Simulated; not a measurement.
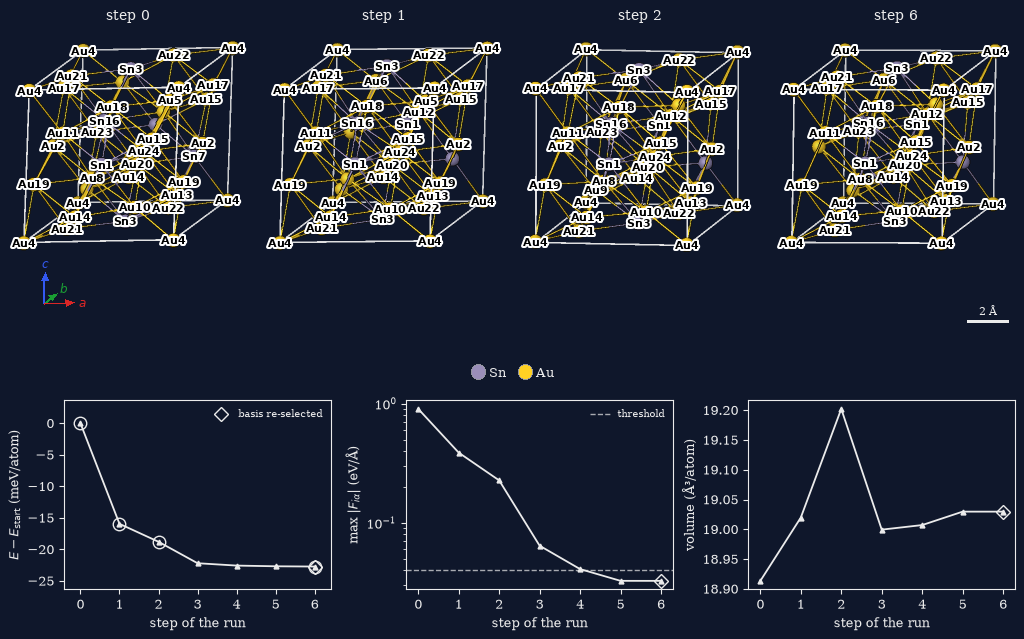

Frames of a relaxation of a crystal of SnAu₅ (a generated structure, set up in P1) (coarse preliminary run), marked on the history of the run. Style: ball-and-stick. Shown: the cell of the calculation, slightly off an axis.

Case: Au and Sn exchanged on 2 pairs of sites drawn at random in a supercell of the crystal.

Theory: DFT PBE, scalar-relativistic, plane waves, PAW.

The input:
```yaml
crystal:
  lattice:
    - [-5.1818462017, 2.9917402994, -4.8800176084]
    - [5.1818462017, 2.9917402994, -4.8800176084]
    - [0.0, -5.9834805989, -4.8800176083]
  atoms:
    - { symbol: Sn, position: [0.5011909379, 0.0019676766, 0.5013291306] }
    - { symbol: Au, position: [0.9973856569, 0.496908213, 0.5017679355] }
    - { symbol: Sn, position: [0.498835107, 0.5008320077, 0.9985096332] }
    - { symbol: Au, position: [0.9998957867, 0.0007047889, 0.996100339] }
    - { symbol: Au, position: [0.8256284014, 0.330400608, 0.8299878608] }
    - { symbol: Au, position: [0.3306279562, 0.8291686528, 0.8282178569] }
    - { symbol: Sn, position: [0.8298218443, 0.8265030193, 0.3330443646] }
    - { symbol: Au, position: [0.3268011036, 0.3251354175, 0.3328236502] }
    - { symbol: Au, position: [0.1713932806, 0.6749498583, 0.1706592278] }
    - { symbol: Au, position: [0.673179175, 0.1710488732, 0.1730417366] }
    - { symbol: Au, position: [0.1744602436, 0.1689963365, 0.6685996326] }
    - { symbol: Au, position: [0.6675959309, 0.6714489195, 0.6696314921] }
    - { symbol: Au, position: [0.8369139833, 0.5029686774, 0.1645408344] }
    - { symbol: Au, position: [0.3371130399, 0.9979068106, 0.1601848624] }
    - { symbol: Au, position: [0.8369365461, 0.9982093356, 0.6638487475] }
    - { symbol: Sn, position: [0.3384095937, 0.497167226, 0.662350244] }
    - { symbol: Au, position: [0.9991025248, 0.6592556425, 0.842843027] }
    - { symbol: Au, position: [0.4972114844, 0.1634538559, 0.8369006742] }
    - { symbol: Au, position: [0.9959436244, 0.1657123541, 0.3369195243] }
    - { symbol: Au, position: [0.5044492803, 0.662407669, 0.3324398712] }
    - { symbol: Au, position: [0.1626556185, 0.3389735805, 0.9996683307] }
    - { symbol: Au, position: [0.664673815, 0.8322638849, 0.9984980009] }
    - { symbol: Au, position: [0.165054487, 0.8390855626, 0.5028686597] }
    - { symbol: Au, position: [0.6644708541, 0.3354853364, 0.4972389381] }
  symmetry: { detect: false }
basis:
  ecutwfc: 420
kpoints:
  mp_grid: { grid: [2, 2, 2], shift: [0.5, 0.5, 0.5] }
hamiltonian:
  xc: pbe
scf:
  occupations: { method: gaussian, width: 0.1 }
  lower_state_search: "off"
output:
  forces: true
  stress: true
  eigenvalues: true
relax:
  adjacent_minimum: "off"
  f_tol: 0.04
  max_steps: 50
  cell: { stress_tol: 0.3 }
```

Run as
```bash
dft run input.yaml --threads 4 --pin off --max-ram 9216MiB --backend cpu --events-out ev --progress --plain --runs-dir out
```

Describe the path.

Answer. The energy falls by 22.7 meV per atom in 5 accepted moves (6 points after the start). The largest force component goes from 0.9 to 0.033 eV/Å. Pressure: 0.40 GPa at the start and 0.01 GPa at the end. At 1 point the geometry stayed and the basis and grid were re-selected for the new cell (energy shift of less than 0.05 meV per atom at most each time). The largest moves relative to the cell, 0.22 Å, are those of Au6 and Au13. Au13 goes along [3 −2 −2]. Largest moves by element: Au 0.22 Å, Sn 0.21 Å. The drawn cell changes as follows: a 7.721 → 7.768 Å (+0.6 %), b 7.721 → 7.658 Å (−0.8 %), c 7.721 → 7.741 Å (+0.3 %), α 84.3° → 84.7°, β 84.3° → 86.6°, γ 84.3° → 85.9°; the volume changes by +0.6 %. Near-neighbour distances that change, for instance: Sn1–Sn7 2.996 → 3.481 Å, Au13–Au20 2.969 → 3.239 Å, Sn3–Sn16 2.989 → 3.253 Å, Au6–Au12 2.964 → 3.227 Å. The space group stays P1 (No. 1). From step 0 to 1: Sn atoms move most (0.20 Å), volume +0.6 %, energy −16.0 meV per atom. From step 1 to 2: Au13 moves most (0.21 Å), volume +1.0 %, energy −2.8 meV per atom. From step 2 to 6: Au2 moves most (0.07 Å), volume −0.9 %, energy −3.9 meV per atom.

Limits of the set-up: the k-point mesh is coarse for a cell with partly filled bands.

Run time: a run of the PBE cell relaxation behind this (24 atoms in its input) took 3.3 min of wall time on 4 threads of Arm Neoverse V2, with a peak memory of 2.5 GiB. The host was shared, and the program was a development build.
